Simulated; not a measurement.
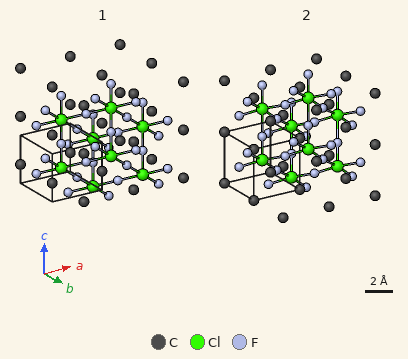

Two geometries of solid CClF3 (built on the tetragonal perovskite_99 type) (coarse preliminary run), drawn at one scale. One is the start of a relaxation, the other its converged end. A ball-and-stick model of the cell of the calculation, repeated 2 × 2 × 2 with one cell outlined, seen from a free direction.

Method: DFT PBE, scalar-relativistic, plane waves, PAW. Set-up: plane-wave cutoff 420 eV; k-point mesh 4 × 4 × 4; occupations gaussian; smearing width 0.1 eV; collinear spin; cell and atoms relaxed; force threshold 0.04 eV/Å; at most 70 steps.

> Which one is relaxed?

Structure 1 is the relaxed one. Case: tetragonal perovskite type (P4mm, No. 99). The C atom moves most relative to the cell: 1.56 Å along +c. Largest moves by element: C 1.56 Å, Cl 0.49 Å, F 0.37 Å. The volume changes by +9.8 %, with a = b 4.188 → 4.531 Å (+8.2 %), c 4.240 → 3.978 Å (−6.2 %). Near-neighbour distances that change, for instance: Cl–F 2.290 → 1.988 Å, Cl–F 2.098 → 2.265 Å, Cl–F 1.951 → 1.989 Å. The space group (tolerance 0.01 Å) goes from P4mm (No. 99) to P4/mmm (No. 123). After 12 accepted moves (14 points after the start) the energy has fallen by 338 meV per atom. Largest force component: 1.1 eV/Å at the start, 0.0011 eV/Å at the end. Pressure: 2.43 GPa at the start and 0.08 GPa at the end. The SCF was repeated twice at an unchanged geometry on a basis and grid sized afresh for the cell, which shifted the energy by 13.4 meV per atom at most. The program noted that the starting moments weren't kept. The run may lie on a higher electronic state than the lowest, so the end point isn't shown to be the ground-state structure. The run took 3.1 min on 1 thread of Intel(R) Xeon(R) Processor @ 2.70GHz, with other jobs on the host, peak memory 0.47 GiB.

Limits of the set-up: the k-point mesh is coarse for a cell with partly filled bands.
